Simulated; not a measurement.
# BeGaH (singlet): inputs that go wrong at scale of all distances = 1.276

3 inputs are run for BeGaH (singlet) as typed; the log has to tell whether the result can be used and what must change.

Program: an electronic-structure code, Gaussian basis. Level of theory: the settings change from run to run. These are calculated values, not measurements.

10 further runs of the same task are left out: 7 that didn't finish, 3 set aside as unsound or not needed.

### Step 1. The system

The geometry derives from a PBE0/def2-TZVP stationary point (not a proven minimum). All distances are scaled together. No spin-orbit coupling is included. The filled d shell of Ga may be among the frozen orbitals whatever the setting's name suggests; the logs give the count.

3 atoms, charge 0, spin multiplicity 1.

Atoms are counted from 1 here; the program's logs count them from 0.

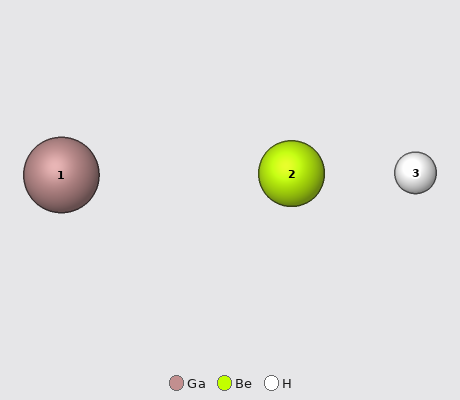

The structure; gallium pink, beryllium green, hydrogen white; atoms are numbered from 1 in the order of the file.

Coordinates:

```
atom    x (Å)    y (Å)     z (Å)
 Ga1  0.00000  0.00000   2.72492
 Be2  0.00000  0.00000  -0.49518
  H3  0.00000  0.00000  -2.22974
```

### Step 2. Try 1

Input file in.yaml:

```yaml
crystal:
  periodic: [false, false, false]
  atoms:
    - {symbol: Ga, position_ang: [0.000000, 0.000000, 2.724918]}
    - {symbol: Be, position_ang: [0.000000, 0.000000, -0.495181]}
    - {symbol: H, position_ang: [0.000000, 0.000000, -2.229737]}
basis:
  gaussian: {orbitals: cc-pVDZ}
magnetization: {spin_polarized: false, initial_magnetization: 1}
correlation: {method: bccd, electrons: valence, diis_vectors: 2}
```

On the command line:

```bash
dft run in.yaml --threads 1 --pin off --events-out ev --progress --plain --max-ram 2393MiB
```

What it wrote:

```text
Error: a molecule whose nuclei and cores have a total charge of 36 cannot have a net charge of 0 together with 1 unpaired electrons
```

Wall time 0.03 s (1 thread of Arm Neoverse V1, shared host).

**Diagnosis.** The run was refused. The number of unpaired electrons doesn't fit the electron count. To mend it, make charge and initial_magnetization agree.

### Step 3. Try 2

Input file in.yaml:

```yaml
crystal:
  periodic: [false, false, false]
  atoms:
    - {symbol: Ga, position_ang: [0.000000, 0.000000, 2.724918]}
    - {symbol: Be, position_ang: [0.000000, 0.000000, -0.495181]}
    - {symbol: H, position_ang: [0.000000, 0.000000, -2.229737]}
basis:
  gaussian: {orbitals: 6-31G}
magnetization: {spin_polarized: false}
correlation: {method: ccsd_t, electrons: all}
scf: {lower_state_search: off}
nroots: 3
output: {forces: true}
```

The command is unchanged.

What it wrote:

```text
Error: YAML parse error: error: line 12 column 1: unknown field `nroots`, expected one of crystal, accuracy, basis, kpoints, hamiltonian, magnetization, projection, total_charge, correlation, batch, efield, external_charges, scf, relax, neb, saddle, md, ramp, phonons, dielectric, real_time, elastic, magnetic_configurations, gw, evaluate, workflow, output, checkpoint, execution
  --> <input>:12:1
   |
10 | correlation: {method: ccsd_t, electrons: all}
11 | scf: {lower_state_search: off}
12 | nroots: 3
   | ^ unknown field `nroots`, expected one of crystal, accuracy, basis, kpoints, hamiltonian, magnetization, projection, total_charge, correlation, batch, efield, external_charges, scf, relax, neb, saddle, md, ramp, phonons, dielectric, real_time, elastic, magnetic_configurations, gw, evaluate, workflow, output, checkpoint, execution
13 | output: {forces: true}
   |
```

Run time: 0.03 s. Hardware: 1 thread of Arm Neoverse V1, shared host.

Diagnosis: The run was refused. The input holds a key that the program doesn't read here. To mend it, remove it or spell it as the reference does.

[end of part 1 of 2]
